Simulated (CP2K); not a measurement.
**PBE/DZVP-MOLOPT-SR-GTH (core potential) run of GaCNCl2 (SMILES N#[C][Ga]([Cl])[Cl])**

What is the energy change on altering one bond length of GaCNCl2 at PBE/DZVP-MOLOPT-SR-GTH (core potential)? 

The results are computed with CP2K 2026.2.

## Step 1: Starting point

GaCNCl2 has 5 atoms, charge 0, and is taken as a singlet. SMILES: `N#[C][Ga]([Cl])[Cl]`. The shape is that of a PBE0-D4/def2-TZVP optimisation.

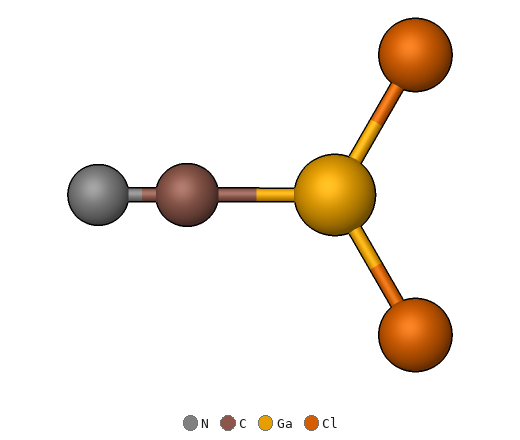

The structure, seen from a chosen angle (nitrogen grey, carbon brown, gallium amber, chlorine orange).

## Step 2: The energy at PBE/DZVP-MOLOPT-SR-GTH (core potential)

File qs.inp:

```
&GLOBAL
 PROJECT_NAME qs
 RUN_TYPE ENERGY
 PRINT_LEVEL MEDIUM
&END

&FORCE_EVAL
 METHOD QS
 &DFT
  BASIS_SET_FILE_NAME BASIS_MOLOPT
  POTENTIAL_FILE_NAME GTH_POTENTIALS
  &QS
   METHOD GPW
   EPS_DEFAULT 1.0E-10
  &END
  &MGRID
   CUTOFF 400
   REL_CUTOFF 50
   NGRIDS 4
  &END
  &POISSON
   PERIODIC NONE
   POISSON_SOLVER MULTIPOLE
  &END
  &SCF
   SCF_GUESS ATOMIC
   EPS_SCF 1.0E-06
   MAX_SCF 50
   &OT
    MINIMIZER DIIS
    PRECONDITIONER FULL_ALL
   &END
   &OUTER_SCF
    EPS_SCF 1.0E-06
    MAX_SCF 5
   &END
  &END
  &XC
   &XC_FUNCTIONAL PBE
   &END
  &END
  &PRINT
   &MOMENTS
    PERIODIC F
    REFERENCE COM
    MAX_MOMENT 1
   &END
   &MO_CUBES
    NLUMO 3
    NHOMO -1
    WRITE_CUBE F
   &END
   &HIRSHFELD OFF
   &END
  &END
 &END
 &SUBSYS
  &CELL
   ABC 9.6 10.5 10.6
   PERIODIC NONE
  &END
  &COORD
   SCALED T
   N    0.63776562   0.33261429   0.66779245
   C    0.59442188   0.39005238   0.58394340
   Ga   0.52224479   0.48564286   0.44423585
   Cl   0.36223438   0.40803333   0.33220755
   Cl   0.60360938   0.66738571   0.40403774
  &END
  &KIND N
   BASIS_SET DZVP-MOLOPT-SR-GTH-q5
   POTENTIAL GTH-PBE-q5
  &END
  &KIND C
   BASIS_SET DZVP-MOLOPT-SR-GTH-q4
   POTENTIAL GTH-PBE-q4
  &END
  &KIND Ga
   BASIS_SET DZVP-MOLOPT-SR-GTH-q13
   POTENTIAL GTH-PBE-q13
  &END
  &KIND Cl
   BASIS_SET DZVP-MOLOPT-SR-GTH-q7
   POTENTIAL GTH-PBE-q7
  &END
 &END
&END
```

Run with:

```console
OMP_NUM_THREADS=1 cp2k.psmp -i qs.inp -o qs.out
```

Log, shortened:

```text
CP2K| version string:                                       CP2K version 2026.2
[...]
 GLOBAL| Method name                                                        CP2K
[...]
 GLOBAL| Run type                                                         ENERGY
[...]
 DFT| Spin restricted Kohn-Sham (RKS) calculation                            RKS
 DFT| Multiplicity                                                             1
[...]
 DFT| Charge                                                                   0
[...]
 FUNCTIONAL| PBE:
 QS| Method:                                                                 GPW
[...]
 QS| Density cutoff [a.u.]:                                                200.0
[...]
 QS| Relative density cutoff [a.u.]:                                        25.0
[...]
                             - Atoms:                                          5
[...]
                             - Spherical basis functions:                     77
[...]
 Number of electrons:                                                         36
[...]
     1 OT DIIS     0.15E+00    1.0     0.22648572      -117.3954455568 -1.17E+02
[...]
     3 OT DIIS     0.15E+00    1.0     0.00000070      -120.2080852050 -8.40E-11
  *** SCF run converged in     3 steps ***
[...]
  Overlap energy of the core charge distribution:               0.00000766753258
  Self energy of the core charge distribution:               -202.90708034039636
  Core Hamiltonian energy:                                     55.96155857229198
  Hartree energy:                                              46.91126040548050
  Exchange-correlation energy:                                -20.17383150994332
  Total energy:                                              -120.20808520503464
[...]
                     Mulliken Population Analysis
 #  Atom  Element  Kind  Atomic population                           Net charge
       1     N        1          5.331433                             -0.331433
       2     C        2          3.733661                              0.266339
       3     Ga       3         12.752127                              0.247873
       4     Cl       4          7.091590                             -0.091590
       5     Cl       4          7.091188                             -0.091188
 # Total charge                             36.000000                  0.000000
[...]
  Dipole moment [Debye]
    X= -0.7416545E+00 Y=  0.1081452E+01 Z= -0.1589612E+01  Total=      2.0606933
[...]
 HOMO - LUMO gap [eV] :    4.959434
 ENERGY| Total FORCE_EVAL ( QS ) energy [hartree]           -120.208085205034635
[...]
```

Wall time 56 s (1 thread of Arm Neoverse V2, shared host); peak memory 0.81 GiB.

## Step 3: The distorted shape

File gas.inp:

```
&FORCE_EVAL
    METHOD QS
    &DFT
        BASIS_SET_FILE_NAME BASIS_MOLOPT
        POTENTIAL_FILE_NAME GTH_POTENTIALS
        &QS
            METHOD GPW
            EPS_DEFAULT 1.0E-10
        &END QS
        &MGRID
            CUTOFF 400
            REL_CUTOFF 50
            NGRIDS 4
        &END MGRID
        &POISSON
            PERIODIC NONE
            POISSON_SOLVER MULTIPOLE
        &END POISSON
        &SCF
            SCF_GUESS ATOMIC
            EPS_SCF 1.0E-06
            MAX_SCF 150
            ADDED_MOS 5
            &DIAGONALIZATION
                ALGORITHM STANDARD
            &END DIAGONALIZATION
            &MIXING
                METHOD BROYDEN_MIXING
                ALPHA 0.3
                NBUFFER 8
            &END MIXING
        &END SCF
        &XC
            &XC_FUNCTIONAL PBE
            &END XC_FUNCTIONAL
        &END XC
        &PRINT
            &MOMENTS
                PERIODIC F
                REFERENCE COM
                MAX_MOMENT 1
            &END MOMENTS
            &MO ON
                ENERGIES T
                OCCUPATION_NUMBERS T
                NDIGITS 6
                &EACH
                    QS_SCF 0
                &END EACH
                ADD_LAST NUMERIC
            &END MO
            &HIRSHFELD OFF
            &END HIRSHFELD
        &END PRINT
    &END DFT
    &SUBSYS
        &CELL
            ABC 9.9 10.8 11
            PERIODIC NONE
        &END CELL
        &COORD
            UNIT bohr
            N      2.1116896    -3.0598313     4.4564372
            C      1.3253745    -1.9201375     2.7768486
            Ga    -0.3768114     0.5455639    -0.8611482
            Cl    -3.2796197    -0.9943739    -3.1051980
            Cl     1.0992537     4.1517283    -1.6663605
        &END COORD
        &TOPOLOGY
            &CENTER_COORDINATES
            &END CENTER_COORDINATES
        &END TOPOLOGY
        &KIND N
            BASIS_SET DZVP-MOLOPT-SR-GTH-q5
            POTENTIAL GTH-PBE-q5
        &END KIND
        &KIND C
            BASIS_SET DZVP-MOLOPT-SR-GTH-q4
            POTENTIAL GTH-PBE-q4
        &END KIND
        &KIND Ga
            BASIS_SET DZVP-MOLOPT-SR-GTH-q13
            POTENTIAL GTH-PBE-q13
        &END KIND
        &KIND Cl
            BASIS_SET DZVP-MOLOPT-SR-GTH-q7
            POTENTIAL GTH-PBE-q7
        &END KIND
    &END SUBSYS
&END FORCE_EVAL

&GLOBAL
    PROJECT gas
    RUN_TYPE ENERGY
    PRINT_LEVEL MEDIUM
&END GLOBAL
```

Run with:

```console
OMP_NUM_THREADS=1 cp2k.psmp gas.inp > gas.out
```

Log, shortened:

```text
CP2K| version string:                                       CP2K version 2026.2
[...]
 GLOBAL| Method name                                                        CP2K
[...]
 GLOBAL| Run type                                                         ENERGY
[...]
 DFT| Spin restricted Kohn-Sham (RKS) calculation                            RKS
 DFT| Multiplicity                                                             1
[...]
 DFT| Charge                                                                   0
[...]
 FUNCTIONAL| PBE:
 QS| Method:                                                                 GPW
[...]
 QS| Density cutoff [a.u.]:                                                200.0
[...]
 QS| Relative density cutoff [a.u.]:                                        25.0
[...]
                             - Atoms:                                          5
[...]
                             - Spherical basis functions:                     77
[...]
 Number of electrons:                                                         36
[...]
     1 NoMix/Diag. 0.30E+00    1.4     1.38217351      -119.8405508552 -1.20E+02
[...]
    21 Broy./Diag. 0.30E+00    1.7     0.00000071      -120.1605379070  1.68E-06
  *** SCF run converged in    21 steps ***
[...]
  Overlap energy of the core charge distribution:               0.00000765107653
  Self energy of the core charge distribution:               -202.90708034039636
  Core Hamiltonian energy:                                     55.74765288015677
  Hartree energy:                                              47.08902359905984
  Exchange-correlation energy:                                -20.09014169686320
  Total energy:                                              -120.16053790696643
[...]
                     Mulliken Population Analysis
 #  Atom  Element  Kind  Atomic population                           Net charge
       1     N        1          5.444779                             -0.444779
       2     C        2          3.801698                              0.198302
       3     Ga       3         12.640313                              0.359687
       4     Cl       4          7.057084                             -0.057084
       5     Cl       4          7.056126                             -0.056126
 # Total charge                             36.000000                 -0.000000
[...]
 ENERGY| Total FORCE_EVAL ( QS ) energy [hartree]           -120.160537906966425
[...]
```

It took 36 s on 1 thread of Arm Neoverse V2, shared host; peak memory 1.6 GiB.

## Step 4: Results

At PBE/DZVP-MOLOPT-SR-GTH (core potential):

| quantity | value |
| --- | --- |
| first shape: total energy | -120.20809 Eh |
| first shape: dipole moment | 2.06 D |
| first shape: HOMO energy | -8.29 eV |
| first shape: LUMO energy | -3.33 eV |
| first shape: HOMO–LUMO gap | 4.96 eV |
| distorted shape: total energy | -120.16054 Eh |
| distorted shape: dipole moment | 4.25 D |
| distorted shape: HOMO energy | -8.00 eV |
| distorted shape: LUMO energy | -4.45 eV |
| distorted shape: HOMO–LUMO gap | 3.55 eV |
| energy change with the C2–Ga3 bond stretched from 1.918 to 2.494 Å | 1.294 eV |

What this shows: With the C2–Ga3 bond stretched from 1.918 to 2.494 Å the energy rises by 1.29 eV (30 kcal/mol). The first shape isn't relaxed at this level, so the change isn't measured from a minimum.
